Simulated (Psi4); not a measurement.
**SnH4S (SMILES [H][Sn]([H])([H])[SH]) at B1LYP/STO-3G (Cholesky decomposition)**

Aim: the electrostatic solvation energy at fixed shape (ddPCM, water) of SnH4S at B1LYP/STO-3G (Cholesky decomposition), from 2 runs. 

The results are computed with Psi4 1.11.

3 further runs of the same task are left out: 3 set aside as unsound or not needed.

### Step 1. The system as given

SnH4S: 6 atoms, total charge 0, spin state singlet. SMILES: `[H][Sn]([H])([H])[SH]`. The shape comes from GFN2-xTB, which is rough for such elements, and wasn't checked as a minimum.

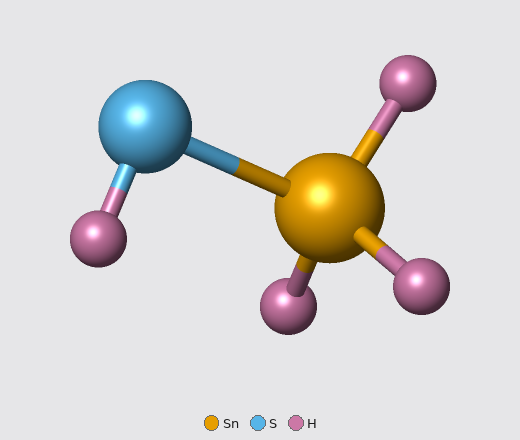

The structure, seen from a chosen angle (tin amber, sulfur blue, hydrogen pink).

### Step 2. The charge distribution at B1LYP/STO-3G (Cholesky decomposition)

The input, calc.py:

```python
import psi4

psi4.set_memory('1600 MB')
psi4.set_num_threads(1)
psi4.core.set_output_file('h4ssn.out', False)

mol = psi4.geometry("""
Sn     0.37854994    -0.02369717    -1.03477623
S      0.47929124     0.01632723     3.47847557
H     -2.00201365     0.12372037     3.77584287
H      3.36673606    -0.02573807    -2.00721040
H     -1.12172253     2.53331015    -2.13514486
H     -1.10084106    -2.62392252    -2.07716806
units au
symmetry c1
""")

psi4.set_options({
    'basis': 'STO-3G',
    'reference': 'rks',
    'scf_type': 'cd',
})

result, w = psi4.energy("B1LYP", molecule=mol, return_wfn=True)
psi4.oeprop(w, "LOWDIN_CHARGES", "QUADRUPOLE", title="B1LYP")
print('E =', round(result, 9))
for k, v in sorted(psi4.core.scalar_variables().items()):
    print(f'{k:45s} {v:18.10f}')
```

On the command line:

```console
python calc.py
```

h4ssn.out:

```text
=> Loading Basis Set <=

    Name: STO-3G
    Role: ORBITAL
    Keyword: BASIS

         ---------------------------------------------------------
                                   SCF
                              RKS Reference
                        1 Threads,   1525 MiB Core
         ---------------------------------------------------------

  ==> Geometry <==

    Molecular point group: c1
    Full point group: C1

    Geometry (in Bohr), charge = 0, multiplicity = 1:

       Center              X                  Y                   Z               Mass
    ------------   -----------------  -----------------  -----------------  -----------------
         SN          -0.005325696583    -0.008868322946    -0.936507247635   119.902201630000
         S            0.095415603417     0.031156077054     3.576744552365    31.972071174400
         H           -2.385889286583     0.138549217054     3.874111852365     1.007825032230
         H            2.982860423417    -0.010909222946    -1.908941417635     1.007825032230
         H           -1.505598166583     2.548138997054    -2.036875877635     1.007825032230
         H           -1.484716696583    -2.609093672946    -1.978899077635     1.007825032230

  Running in c1 symmetry.

  Rotational constants: A =      1.82933  B =      0.10855  C =      0.10737 [cm^-1]
  Rotational constants: A =  54842.07160  B =   3254.28120  C =   3218.88491 [MHz]
  Nuclear repulsion =  249.051686760712158

  Charge       = 0
  Multiplicity = 1
  Electrons    = 70
  Nalpha       = 35
  Nbeta        = 35

  ==> Algorithm <==

  SCF Algorithm Type is CD.
  DIIS enabled.
  MOM disabled.
  Fractional occupation disabled.
  Guess Type is SAD.
  Energy threshold   = 1.00e-06
  Density threshold  = 1.00e-06
  Integral threshold = 1.00e-12

  ==> Primary Basis <==

  Basis Set: STO-3G
    Blend: STO-3G
    Number of shells: 20
    Number of basis functions: 40
    Number of Cartesian functions: 42
    Spherical Harmonics?: true
    Max angular momentum: 2

  ==> DFT Potential <==

   => LibXC <=

    Version 7.1.2

   => Composite Functional: B1LYP <=

    B1LYP Hyb-GGA Exchange-Correlation Functional

    Deriv               =              1
    GGA                 =           TRUE
    Meta                =          FALSE

    Exchange Hybrid     =           TRUE
    MP2 Hybrid          =          FALSE

   => Exchange Functionals <=

    0.7500         Becke 88

   => Exact (HF) Exchange <=

    0.2500               HF

   => Correlation Functionals <=

    1.0000   Lee, Yang & Parr

   => LibXC Density Thresholds  <==

    XC_HYB_GGA_XC_B1LYP:  1.00E-15

   => Molecular Quadrature <=

    Radial Scheme          =       TREUTLER
    Pruning Scheme         =           NONE
    Nuclear Scheme         =       TREUTLER

    Blocking Scheme        =         OCTREE
    BS radius alpha        =              1
    Pruning alpha          =              1
    Radial Points          =             75
    Spherical Points       =            302
    Total Points           =         127493
    Total Blocks           =           1014
    Max Points             =            256
    Max Functions          =             39
    Weights Tolerance      =       1.00E-15

  ==> Integral Setup <==

  ==> CDJK: Cholesky-decomposed J/K Matrices <==

    J tasked:                     Yes
    K tasked:                     Yes
    wK tasked:                     No
    Integrals threads:              1
    Memory [MiB]:                1054
    Algorithm:                   Core
    Integral Cache:              NONE
    Schwarz Cutoff:             1E-12
    Cholesky tolerance:      1.00E-04
    No. Cholesky vectors:         185

  Cached 100.0% of DFT collocation blocks in 0.088 [GiB].

  Minimum eigenvalue in the overlap matrix is 2.9704098218E-01.
  Reciprocal condition number of the overlap matrix is 1.5559032226E-01.
    Using symmetric orthogonalization.

  ==> Pre-Iterations <==

  SCF Guess: Superposition of Atomic Densities via on-the-fly atomic UHF (no occupation information).

   -------------------------
    Irrep   Nso     Nmo
   -------------------------
     A         40      40
   -------------------------
    Total      40      40
   -------------------------

  ==> Iterations <==

                        Total Energy        Delta E     RMS |[F,P]|

   @RKS iter SAD: -6358.82274010542551   -6.35882e+03   0.00000e+00
   @RKS iter   1: -6361.33944557107316   -2.51671e+00   1.10378e-02 ADIIS/DIIS
   @RKS iter   2: -6361.48376953778279   -1.44324e-01   4.83546e-03 ADIIS/DIIS
   @RKS iter   3: -6361.52307654309243   -3.93070e-02   7.33706e-04 ADIIS/DIIS
   @RKS iter   4: -6361.52391333515516   -8.36792e-04   1.30664e-04 ADIIS/DIIS
   @RKS iter   5: -6361.52394102598737   -2.76908e-05   5.33911e-06 DIIS
   @RKS iter   6: -6361.52394108338831   -5.74009e-08   9.45298e-07 DIIS
  Energy and wave function converged.

  ==> Post-Iterations <==

   Electrons on quadrature grid:
      Ntotal   =   69.9999856201 ; deviation = -1.438e-05

    Orbital Energies [Eh]
    ---------------------

    Doubly Occupied:

       1A   -1020.120418     2A   -149.437353     3A   -142.055942
       4A   -142.055792     5A   -142.055766     6A    -87.872281
       7A    -27.704921     8A    -25.004149     9A    -25.003729
      10A    -25.003615    11A    -17.064413    12A    -17.064189
      13A    -17.064139    14A    -17.063413    15A    -17.063388
      16A     -7.625792    17A     -5.554121    18A     -5.548313
      19A     -5.534520    20A     -4.107662    21A     -2.989884
      22A     -2.986543    23A     -2.986059    24A     -0.655672
      25A     -0.579510    26A     -0.578474    27A     -0.564303
      28A     -0.560110    29A     -0.560086    30A     -0.412658
      31A     -0.318898    32A     -0.271391    33A     -0.264461
      34A     -0.202528    35A     -0.122708

    Virtual:

      36A      0.193984    37A      0.288817    38A      0.295255
      39A      0.306281    40A      0.337759

    Final Occupation by Irrep:
              A
    DOCC [    35 ]
    NA   [    35 ]
    NB   [    35 ]

  @RKS Final Energy: -6361.52394108338831

   => Energetics <=

    Nuclear Repulsion Energy =            249.0516867607121583
    One-Electron Energy =               -9293.2663282546272967
    Two-Electron Energy =                2825.0299315700221996
    DFT Exchange-Correlation Energy =    -142.3392311594959097
    Empirical Dispersion Energy =           0.0000000000000000
    VV10 Nonlocal Energy =                  0.0000000000000000
    Total Energy =                      -6361.5239410833883085

Computation Completed

Properties will be evaluated at   0.000000,   0.000000,   0.000000 [a0]

Properties computed using the SCF density matrix

 Multipole Moments:

 ------------------------------------------------------------------------------------
     Multipole            Electronic (a.u.)      Nuclear  (a.u.)        Total (a.u.)
 ------------------------------------------------------------------------------------

 L = 1.  Multiply by 2.5417464519 to convert [e a0] to [Debye]
 Dipole X            :          0.8657634           -1.1329789           -0.2672155
 Dipole Y            :         -0.1083319            0.1217664            0.0134345
 Dipole Z            :         -8.6538947            8.3519459           -0.3019488
 Magnitude           :                                                    0.4034324

 ------------------------------------------------------------------------------------

	total time  =          2 seconds =       0.03 minutes

Properties will be evaluated at   0.000000,   0.000000,   0.000000 [a0]

Properties computed using the B1LYP density matrix

 Multipole Moments:

 ------------------------------------------------------------------------------------
     Multipole            Electronic (a.u.)      Nuclear  (a.u.)        Total (a.u.)
 ------------------------------------------------------------------------------------

 L = 1.  Multiply by 2.5417464519 to convert [e a0] to [Debye]
 Dipole X            :          0.8657634           -1.1329789           -0.2672155
 Dipole Y            :         -0.1083319            0.1217664            0.0134345
 Dipole Z            :         -8.6538947            8.3519459           -0.3019488
 Magnitude           :                                                    0.4034324

 L = 2.  Multiply by 1.3450342976 to convert [e a0^2] to [Debye ang]
 Quadrupole XX       :        -47.1475373           19.2082179          -27.9393195
 Quadrupole XY       :          0.2161370           -0.2758863           -0.0597493
 Quadrupole XZ       :          1.9201169           -3.2226732           -1.3025563
 Quadrupole YY       :        -42.3662435           13.3391606          -29.0270829
 Quadrupole YZ       :         -2.6933637            2.7287301            0.0353664
 Quadrupole ZZ       :       -305.3002658          275.2596216          -30.0406442
 Traceless XX        :         84.4571449          -83.3941155            1.0630294
 Traceless YY        :         89.2384387          -89.2631727           -0.0247341
 Traceless ZZ        :       -173.6955836          172.6572883           -1.0382953

 ------------------------------------------------------------------------------------
  Lowdin Charges: (a.u.)
   Center  Symbol    Alpha    Beta     Spin     Total
       1    SN    24.73672 24.73672  0.00000  0.52656
       2     S     8.01948  8.01948  0.00000 -0.03895
       3     H     0.52859  0.52859  0.00000 -0.05717
       4     H     0.56972  0.56972  0.00000 -0.13943
       5     H     0.57256  0.57256  0.00000 -0.14513
       6     H     0.57294  0.57294  0.00000 -0.14588

  Total alpha = 35.00000, Total beta = 35.00000, Total charge =  0.00000
```

The script printed:

```text
E = -6361.523941083
CURRENT ENERGY                                  -6361.5239410834
CURRENT REFERENCE ENERGY                        -6361.5239410834
DD SOLVATION ENERGY                                 0.0000000000
DFT FUNCTIONAL TOTAL ENERGY                     -6361.5239410834
DFT TOTAL ENERGY                                -6361.5239410834
DFT VV10 ENERGY                                     0.0000000000
DFT XC ENERGY                                    -142.3392311595
GRID ELECTRONS ALPHA                               34.9999928100
GRID ELECTRONS BETA                                34.9999928100
GRID ELECTRONS TOTAL                               69.9999856201
NUCLEAR REPULSION ENERGY                          249.0516867607
ONE-ELECTRON ENERGY                             -9293.2663282546
PCM POLARIZATION ENERGY                             0.0000000000
PE ENERGY                                           0.0000000000
SCF ITERATION ENERGY                            -6361.5239410834
SCF ITERATIONS                                      6.0000000000
SCF TOTAL ENERGY                                -6361.5239410834
TWO-ELECTRON ENERGY                              2825.0299315700
XC GRID RADIAL POINTS                              75.0000000000
XC GRID SPHERICAL POINTS                          302.0000000000
XC GRID TOTAL POINTS                           127493.0000000000
```

Wall time 2.3 s (1 thread of Intel Xeon 6975P-C (Granite Rapids), shared host); peak memory 0.29 GiB.

Atomic charges (e):

| atom | Löwdin |
| --- | --- |
| Sn1 | +0.527 |
| S2 | -0.039 |
| H3 | -0.057 |
| H4 | -0.139 |
| H5 | -0.145 |
| H6 | -0.146 |

(Continued in part 2 of 2.)
